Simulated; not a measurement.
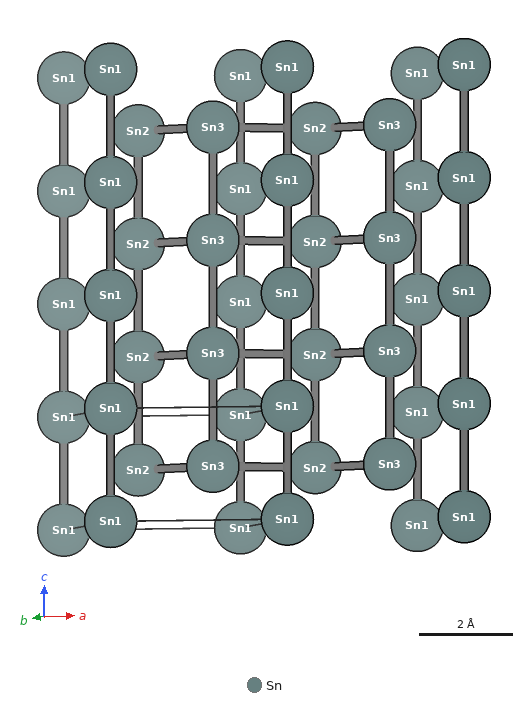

**Figure 1.** The structure as given in the input (ball-and-stick view of the cell of the calculation, repeated 2 × 1 × 4, seen at an oblique angle; atoms are numbered from 1 in the order of the input).

## Geometry relaxation, with input and output: Sn

- system: Sn (3 atoms in the cell)
- method: DFT, PBE, plane waves, PAW

**Input file**
```yaml
crystal:
  lattice:
    - [3.9695467514, 0.0, 0.0]
    - [-1.9847733757, 3.4377283282, 0.0]
    - [0.0, 0.0, 2.452264281]
  atoms:
    - { symbol: Sn, position: [0.0, 0.0, 0.0] }
    - { symbol: Sn, position: [0.3333333333, 0.6666666667, 0.5] }
    - { symbol: Sn, position: [0.6666666667, 0.3333333333, 0.5] }
kpoints:
  mp_grid: { grid: [7, 7, 9] }
scf:
  occupations: { method: fermi_dirac, width: 0.3 }
  n_extra_bands: 0
  max_iter: 80
hamiltonian:
  xc: pbe
  pseudopotentials: { kind: paw }
output:
  forces: true
  stress: true
relax:
  f_tol: 0.005
  max_steps: 30
  cell: { stress_tol: 0.75, fix: [volume] }
```

Machine: 1 thread of Arm Neoverse V2, 24 GiB of memory available, shared host.

Launched with:
```bash
dft run input.yaml --threads 1 --pin off --max-ram 3072MiB --backend cpu --events-out ev --progress --plain --runs-dir out
```

**The program's output**
```
Error: inconsistent input (scf.n_extra_bands, scf.occupations.method): n_bands = 21 leaves no empty band above the 21 bands per channel that the deck's 42 electrons occupy, and the occupations search for the Fermi level (a smearing at a finite width, or tetrahedra): a level found among occupied bands alone can fill a metal as an insulator; raise scf.n_extra_bands until at least 22 bands are solved (omitted, it auto-derives to 27) (see scf.n_extra_bands in the input reference)
```

**Outcome**

- outcome: refused by the program
- space group (tolerance 0.01 Å): P6/mmm (191)

**Diagnosis**

A setting was made wrong on purpose: too few bands (`scf.n_extra_bands` and `scf.occupations`). Smearing needs empty bands above the Fermi level. The program refused the input: “inconsistent input (scf.n_extra_bands, scf.occupations.method): n_bands = 21 leaves no empty band above the 21 bands per channel that the deck's 42 electrons occupy, and the occupations search for the Fermi level (a smearing at a finite width, or tetrahedra): a level found among occupied bands alone can fill a metal as an insulator …”

Run time: the run behind this (3 atoms in its input) lasted 0.05 s of wall time on one thread of Arm Neoverse V2. The machine was shared, so the time is rough. The program was a development build.
